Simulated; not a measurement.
# HfSc3Al12: what the fields show

Input file:

```
crystal:
  lattice:
    - [-4.064664902, 4.064664902, 4.064664902]
    - [4.064664902, -4.064664902, 4.064664902]
    - [4.064664902, 4.064664902, -4.064664902]
  atoms:
    - { symbol: Hf, position: [0.0, 0.0, 0.0] }
    - { symbol: Sc, position: [0.5, 0.5, 0.0] }
    - { symbol: Sc, position: [0.5, 0.0, 0.5] }
    - { symbol: Sc, position: [0.0, 0.5, 0.5] }
    - { symbol: Al, position: [0.2501129633, 0.5002259267, 0.2501129633] }
    - { symbol: Al, position: [0.7498870367, 0.0, 0.2501129633] }
    - { symbol: Al, position: [0.7498870367, 0.4997740733, 0.7498870367] }
    - { symbol: Al, position: [0.2501129633, 0.0, 0.7498870367] }
    - { symbol: Al, position: [0.5002259267, 0.2501129633, 0.2501129633] }
    - { symbol: Al, position: [0.0, 0.7498870367, 0.2501129633] }
    - { symbol: Al, position: [0.0, 0.2501129633, 0.7498870367] }
    - { symbol: Al, position: [0.4997740733, 0.7498870367, 0.7498870367] }
    - { symbol: Al, position: [0.2501129633, 0.2501129633, 0.5002259267] }
    - { symbol: Al, position: [0.7498870367, 0.7498870367, 0.4997740733] }
    - { symbol: Al, position: [0.7498870367, 0.2501129633, 0.0] }
    - { symbol: Al, position: [0.2501129633, 0.7498870367, 0.0] }
basis:
  ecutwfc: 420
kpoints:
  mp_grid: { grid: [6, 6, 6] }
  band_path: { path: [[0.0, 0.0, 0.0], [0.05, 0.0, 0.0]], npoints: 1 }
hamiltonian:
  xc: pbesol
scf:
  occupations: { method: gaussian, width: 0.1 }
  n_extra_bands: 11
output:
  forces: true
  stress: true
  eigenvalues: true
  write_density: true
  write_potential: true
  elf: true
  volumetric_format: npy
```

Run with:

```sh
dft run input.yaml --threads 4 --pin off --max-ram 10240MiB --backend cpu --events-out ev --progress --plain --runs-dir out
```

Below, planes, directions and counts refer to the conventional cell (a = 8.13 Å, b = 8.13 Å, c = 8.13 Å, α = 90.00°, β = 90.00°, γ = 90.00°).

Space group Im-3m; a generated structure, not necessarily the stable one; computed without spin polarisation.

Level of theory: DFT PBEsol, scalar-relativistic, plane waves, PAW.

In a PAW calculation such maps are meaningful between the atoms, not at the nuclei.

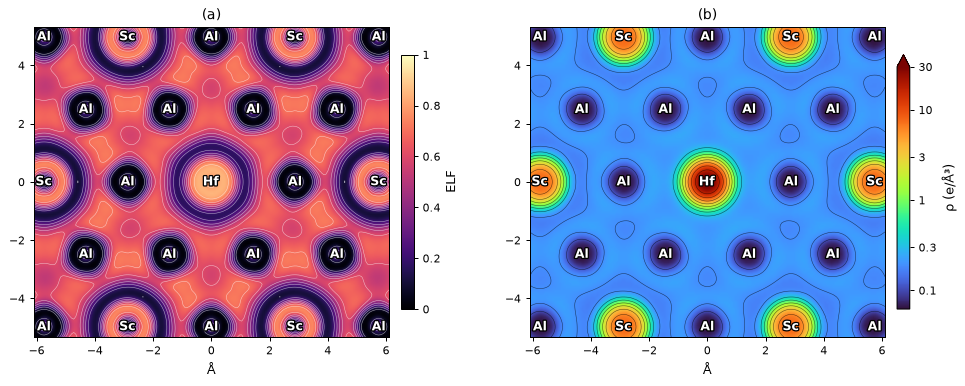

Figure 1. (a) electron localisation function; (b) valence pseudo-density on the (111) plane of the conventional cell.

Read the bonding off the picture.

The plane passes through Hf, Sc and Al nuclei. Sc–Al (2.87 Å): ρ at the midpoint is about 0.18 e/Å³; the ELF peaks at about 0.60 in the valence shell of Al, 1.0 Å from its nucleus, and is about 0.30 at the midpoint: no shared electron pair shows on this line. Al–Al (2.88 Å): the density is about 0.21 e/Å³ at the midpoint; the ELF peaks at about 0.65 between the atoms. Hf–Al (2.88 Å): ρ is about 0.23 e/Å³ halfway; the ELF peaks at about 0.60 in the valence shell of Al, 1.0 Å from its nucleus, and is about 0.30 at the midpoint. Between the atoms the lowest density in this plane is 0.17 e/Å³. The features right at Hf and Sc lie inside the PAW spheres, where the map follows smoothed inner orbitals and isn't to be read closely.

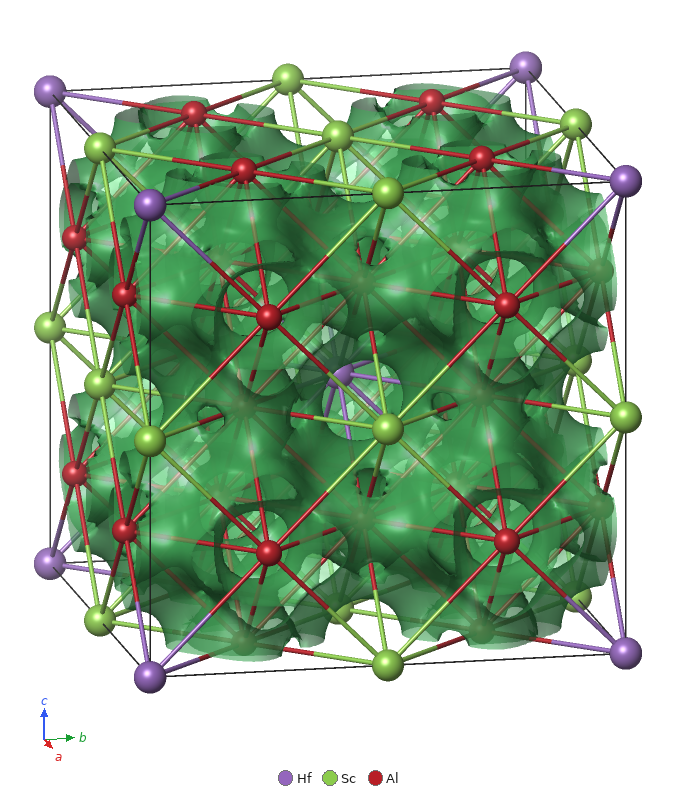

Figure 2. Isosurface of the ELF at 0.6 (green), seen slightly off an axis. Only the valence region is drawn (cores and ρ < 0.01 e/Å³ removed). Sticks mark near contacts.

Identify the bonds, lone pairs and shells in this picture.

The surface consists of one network that runs through the whole crystal, counted in one cell of 32 atoms. Regions shared between cells count once. Profiles from the grid: Al–Al (2.87 Å): the ELF peaks at about 0.70 between the atoms.

Does the calculation make it a metal, or give it a gap?

It is gapless in this calculation (a metal or semimetal).

The run behind this (16 atoms in its input) took 6.9 s of wall time on 4 threads of Arm Neoverse V1, with a peak memory of 0.88 GiB. The host was shared with other jobs. The program was a development build.
